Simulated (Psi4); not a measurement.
Run report: SiHClF, excited-state calculation (part 1 of 2)

SiHClF, multiplicity 2, SMILES F[SiH]Cl, computed with TDHF/heavy-aug-cc-pVTZ, UHF (Psi4 1.11).

The geometry comes from this level: GFN2-xTB.

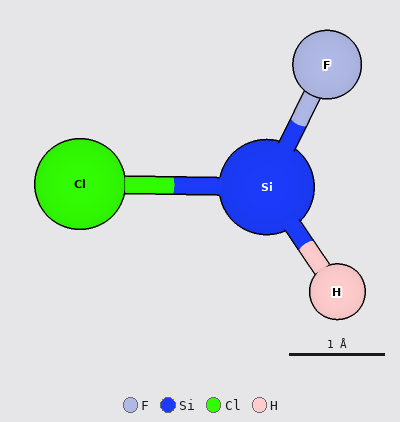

Fig. 1: The structure as given in the input (ball-and-stick view, seen on its broad side). Bond lengths as drawn: Cl–Si 2.01 Å, F–Si 1.62 Å and H–Si 1.45 Å.

Input (calc.py)
```python
import psi4

psi4.set_memory('1600 MB')
psi4.set_num_threads(1)
psi4.set_output_file('clfhsi.out', False)

m = psi4.geometry("""
0 2
F     -0.992950    -0.342310     1.062500
Si    -0.204890    -0.223210    -0.347440
Cl     1.732630    -0.546640     0.075470
H     -0.534790     1.112160    -0.790530
units angstrom
symmetry c1
""")

options = {'basis': 'heavy-aug-cc-pVTZ', 'reference': 'uhf', 'scf_type': 'df', 'save_jk': True, 'puream': True, 's_orthogonalization': 'partialcholesky', 'ints_tolerance': 1e-14}
psi4.set_options(options)

from psi4.driver.procrouting.response.scf_response import tdscf_excitations
e_tot, wfn = psi4.energy('scf', return_wfn=True)
states = tdscf_excitations(wfn, states=3, tda=False)
for k, s in enumerate(states, 1):
    print(f"root {k}: {s['EXCITATION ENERGY'] * 27.211386:.4f} eV  f = {s['OSCILLATOR STRENGTH (LEN)']:.4f}  {s['SYMMETRY']}")
print(f'scf energy: {e_tot:.10f} Eh')
for k, v in sorted(psi4.core.scalar_variables().items()):
    print(f'{k:45s} {v:18.10f}')
```

Hardware: 1 thread of Intel Xeon @ 2.50GHz (Skylake/Cascade Lake), 96 GiB of memory available, shared host.

Launch command:
```bash
python calc.py
```

What the program printed
```
Psi4 1.11 release

   => Loading Basis Set <=

    Name: HEAVY-AUG-CC-PVTZ
    Role: ORBITAL
    Keyword: BASIS

         ---------------------------------------------------------
                                   SCF
                              UHF Reference
                        1 Threads,   1525 MiB Core
         ---------------------------------------------------------

  ==> Geometry <==

    Molecular point group: c1
    Full point group: C1

    Geometry (in Angstrom), charge = 0, multiplicity = 2:

       Center              X                  Y                   Z               Mass
    ------------   -----------------  -----------------  -----------------  -----------------
         F           -1.420335095088     0.028296873299     0.914126455122    18.998403162730
         SI          -0.632275095088     0.147396873299    -0.495813544878    27.976926534650
         CL           1.305244904912    -0.176033126701    -0.072903544878    34.968852682000
         H           -0.962175095088     1.482766873299    -0.938903544878     1.007825032230

  Running in c1 symmetry.

  Rotational constants: A =      0.74253  B =      0.14489  C =      0.12351 [cm^-1]
  Rotational constants: A =  22260.38077  B =   4343.60020  C =   3702.82770 [MHz]
  Nuclear repulsion =  141.879665378919924

  Charge       = 0
  Multiplicity = 2
  Electrons    = 41
  Nalpha       = 21
  Nbeta        = 20

  ==> Algorithm <==

  SCF Algorithm Type is DF.
  DIIS enabled.
  MOM disabled.
  Fractional occupation disabled.
  Guess Type is SAD.
  Energy threshold   = 1.00e-06
  Density threshold  = 1.00e-06
  Integral threshold = 1.00e-14

  ==> Primary Basis <==

  Basis Set: HEAVY-AUG-CC-PVTZ
    Blend: HEAVY-AUG-CC-PVTZ
    Number of shells: 52
    Number of basis functions: 160
    Number of Cartesian functions: 188
    Spherical Harmonics?: true
    Max angular momentum: 3

   => Loading Basis Set <=

    Name: (HEAVY-AUG-CC-PVTZ AUX)
    Role: JKFIT
    Keyword: DF_BASIS_SCF

  ==> Integral Setup <==

  DFHelper Memory: AOs need 0.088 GiB; user supplied 1.118 GiB.
  SCF_SUBTYPE=INCORE selected. In-core MEM_DF algorithm will be used.
  Using in-core AOs.

  ==> MemDFJK: Density-Fitted J/K Matrices <==

    J tasked:                   Yes
    K tasked:                   Yes
    wK tasked:                   No
    Memory [MiB]:              1144
    Algorithm:                 Core
    Schwarz Cutoff:           1E-14
    Mask sparsity (%):       0.0000
    Fitting Condition:        1E-10

   => Auxiliary Basis Set <=

  Basis Set: (HEAVY-AUG-CC-PVTZ AUX)
    Blend: HEAVY-AUG-CC-PVTZ-JKFIT
    Number of shells: 124
    Number of basis functions: 426
    Number of Cartesian functions: 526
    Spherical Harmonics?: true
    Max angular momentum: 4

    Proceeding with canonical orthogonalization in reduced basis.
  Minimum eigenvalue in the overlap matrix is 3.4538855704E-04.
  Reciprocal condition number of the overlap matrix is 5.2881668957E-05.

  ==> Pre-Iterations <==

  SCF Guess: Superposition of Atomic Densities via on-the-fly atomic UHF (no occupation information).

   -------------------------
    Irrep   Nso     Nmo
   -------------------------
     A        160     160
   -------------------------
    Total     160     160
   -------------------------

  ==> Iterations <==

                           Total Energy        Delta E     RMS |[F,P]|

   @DF-UHF iter SAD:  -848.00484894055842   -8.48005e+02   0.00000e+00
   @DF-UHF iter   1:  -848.54489516808178   -5.40046e-01   2.22878e-03 DIIS/ADIIS
   @DF-UHF iter   2:  -848.58372082508481   -3.88257e-02   1.48902e-03 DIIS/ADIIS
   @DF-UHF iter   3:  -848.59985071191784   -1.61299e-02   1.96960e-04 DIIS/ADIIS
   @DF-UHF iter   4:  -848.60119363483875   -1.34292e-03   6.63045e-05 DIIS
   @DF-UHF iter   5:  -848.60138029661073   -1.86662e-04   2.15843e-05 DIIS
   @DF-UHF iter   6:  -848.60139990905941   -1.96124e-05   8.14502e-06 DIIS
   @DF-UHF iter   7:  -848.60140320623793   -3.29718e-06   3.40769e-06 DIIS
   @DF-UHF iter   8:  -848.60140392023595   -7.13998e-07   1.03964e-06 DIIS
   @DF-UHF iter   9:  -848.60140397753014   -5.72942e-08   3.02425e-07 DIIS
  Energy and wave function converged.

  ==> Post-Iterations <==

   @Spin Contamination Metric:   4.476897903E-03
   @S^2 Expected:                7.500000000E-01
   @S^2 Observed:                7.544768979E-01
   @S   Expected:                5.000000000E-01
   @S   Observed:                5.000000000E-01

    Orbital Energies [Eh]
    ---------------------

    Alpha Occupied:

       1A   -104.852412     2A    -68.872179     3A    -26.296093
       4A    -10.579410     5A     -8.047211     6A     -8.044639
       7A     -8.044258     8A     -6.213884     9A     -4.324843
      10A     -4.317120    11A     -4.316073    12A     -1.595008
      13A     -1.128836    14A     -0.779553    15A     -0.682534
      16A     -0.675872    17A     -0.643860    18A     -0.553233
      19A     -0.509875    20A     -0.493516    21A     -0.369063

    Alpha Virtual:

      22A      0.046282    23A      0.047745    24A      0.059025
      25A      0.059369    26A      0.109040    27A      0.118564
      28A      0.133066    29A      0.134855    30A      0.135397
      31A      0.156564    32A      0.169746    33A      0.180854
      34A      0.209290    35A      0.225043    36A      0.246344
      37A      0.273612    38A      0.276507    39A      0.281361
      40A      0.286987    41A      0.339857    42A      0.354545
      43A      0.362315    44A      0.386633    45A      0.392896
      46A      0.401264    47A      0.422808    48A      0.451314
      49A      0.489111    50A      0.517287    51A      0.523403
      52A      0.530520    53A      0.550533    54A      0.565847
      55A      0.576809    56A      0.588449    57A      0.620109
      58A      0.633762    59A      0.635861    60A      0.656692
      61A      0.732580    62A      0.774965    63A      0.778335
      64A      0.828333    65A      0.886470    66A      0.910192
      67A      0.931454    68A      0.951655    69A      0.974934
      70A      0.999968    71A      1.031133    72A      1.041822
      73A      1.059139    74A      1.078982    75A      1.118504
      76A      1.122040    77A      1.198735    78A      1.199099
      79A      1.250077    80A      1.258683    81A      1.287463
      82A      1.312613    83A      1.319978    84A      1.335079
      85A      1.354853    86A      1.399765    87A      1.410432
      88A      1.429200    89A      1.495204    90A      1.506591
      91A      1.519853    92A      1.558002    93A      1.583378
      94A      1.632935    95A      1.664831    96A      1.686141
      97A      1.744089    98A      1.783483    99A      1.789763
     100A      1.896514   101A      1.934658   102A      1.968107
     103A      2.371145   104A      2.534844   105A      2.549459
     106A      2.581270   107A      2.645774   108A      2.665453
     109A      2.698093   110A      2.799300   111A      2.805737
     112A      2.886633   113A      2.928669   114A      2.962956
     115A      2.976970   116A      2.984452   117A      3.008751
     118A      3.031437   119A      3.061249   120A      3.072687
     121A      3.093814   122A      3.125664   123A      3.154987
     124A      3.167315   125A      3.196470   126A      3.254553
     127A      3.264400   128A      3.290274   129A      3.347461
     130A      3.482637   131A      3.578293   132A      3.609452
     133A      3.734412   134A      3.785815   135A      3.850102
     136A      4.010992   137A      4.044741   138A      4.112302
     139A      4.352289   140A      4.416290   141A      4.508403
     142A      4.825429   143A      5.500138   144A      5.648489
     145A      5.756578   146A      5.841903   147A      6.325274
     148A      8.855171   149A      8.865730   150A      8.959242
     151A      8.980224   152A      9.154976   153A      9.168687
     154A      9.215035   155A      9.407226   156A      9.414722
     157A      9.462320   158A      9.489977   159A      9.567550
     160A     14.458582

    Beta Occupied:

       1A   -104.851259     2A    -68.865938     3A    -26.293223
       4A    -10.578140     5A     -8.044538     6A     -8.043691
       7A     -8.042135     8A     -6.203942     9A     -4.313165
      10A     -4.312527    11A     -4.303543    12A     -1.587031
      13A     -1.119573    14A     -0.757839    15A     -0.674490
      16A     -0.659744    17A     -0.619163    18A     -0.533319
      19A     -0.493988    20A     -0.489166

    Beta Virtual:
```

Run time: the Psi4 run behind this (4 atoms in its input) took 15 s of wall time on one thread of Intel Xeon Platinum 8259CL (Skylake/Cascade Lake). The machine was shared, so the time is rough.
